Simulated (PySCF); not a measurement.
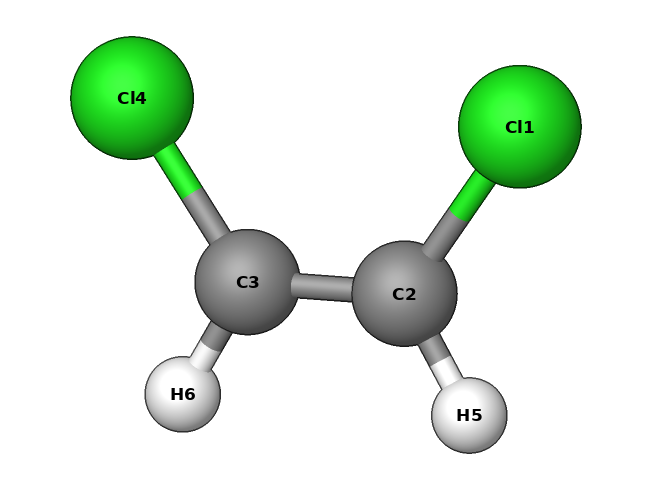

The geometry was computed by an optimisation with PBE0-D3(BJ)/def2-TZVP. No frequency run is at hand to confirm it as a minimum. Properties computed with B97-2/pcJ-2 indirect spin-spin coupling, non-relativistic, gas phase (PySCF 2.14.0). Isotopes: 13C, 1H.

Give the spin–spin coupling constants of these pairs, with the number of bonds between them: C2/H5, C2/C3, C3/H6, C2/H6, C3/H5, H5/H6.

```
  pair  bonds apart  J (Hz)
C2, H5            1   186.7
C2, C3            1    88.8
C3, H6            1   186.6
C2, H6            2    16.1
C3, H5            2    16.1
H5, H6            3     6.2
```

Cost: the B97-2/pcJ-2 indirect spin-spin coupling run behind this (6 atoms in its input) took 21 s on one thread of Arm Neoverse V1, with a peak memory of 0.9 GiB. The host was shared with other jobs, which can slow a run.
